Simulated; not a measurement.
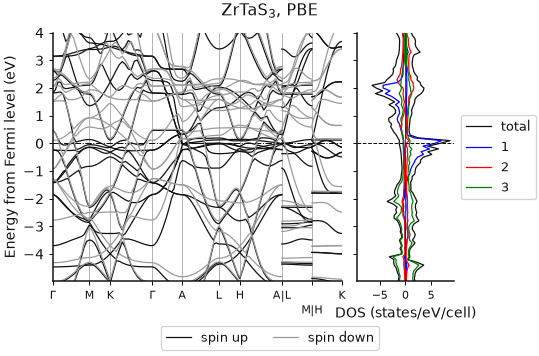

Band structure and density of states. Energies are counted from the Fermi level. The partial curves are projected on Löwdin-orthogonalised atomic shells. Spin-down states are drawn negative.

Calculation on ZrTaS3, space group P6/mmm, 5 atoms in the cell.

Level of theory: DFT PBE, scalar-relativistic, plane waves, PAW, spin-polarised, 12×12×8 k mesh, 420 eV cutoff, Gaussian smearing of 0.1 eV.

> Assign each number in the legend. The candidates: S, Ta, Zr.

1 is Ta; 2 is Zr; 3 is S.

> Does this material conduct, going by its bands?

A metal: 4 spin-up and 4 spin-down bands cross the Fermi level along this path.

The structure is an invented one, so it need not be a known or stable phase. Spin-orbit coupling is left out, which matters for Ta.

Time and hardware: the PBE single point behind this (5 atoms in its input) took 1.9 min of wall time on one thread of Intel Xeon Platinum 8488C (Sapphire Rapids), with a peak memory of 1.4 GiB. The host was shared with other jobs. The program was a development build.
